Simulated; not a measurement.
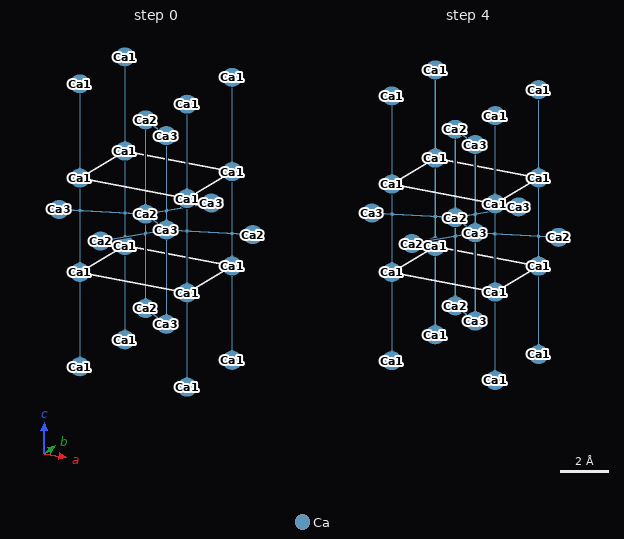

The structure of a crystal of Ca (built on the omega_191 type) before (left) and after (right) a relaxation, at one scale.

The picture is a ball-and-stick view of the cell of the calculation, seen slightly off an axis.

Case: omega type (P6/mmm, No. 191).

All numbers below come from DFT r2SCAN, scalar-relativistic, plane waves, PAW. Set-up: plane-wave cutoff 500 eV; k-point mesh 9 × 9 × 12; occupations gaussian; smearing width 0.1 eV; no spin polarisation; cell and atoms relaxed; force threshold 0.01 eV/Å; at most 80 steps.

**What changed between the two?**

Over 3 accepted moves (4 points after the start) the energy falls by 0.140 eV per cell of the calculation. All forces vanish by symmetry, so only the cell relaxes. Pressure: −1.94 GPa at the start and −0.03 GPa at the end. At 1 point the geometry stayed and the basis and grid were re-selected for the new cell (energy shift of 1.3 meV per cell of the calculation at most each time). The atoms keep their places relative to the cell (all moves are under 0.005 Å). Cell: a = b 6.578 → 6.339 Å (−3.6 %), c 4.033 → 3.774 Å (−6.4 %). Volume −13.1 %. Some distances before and after: Ca1–Ca1 4.033 → 3.774 Å, Ca2–Ca3 3.798 → 3.660 Å. The space group stays P6/mmm (No. 191). The run took roughly 2.2 core-minutes on a shared host.
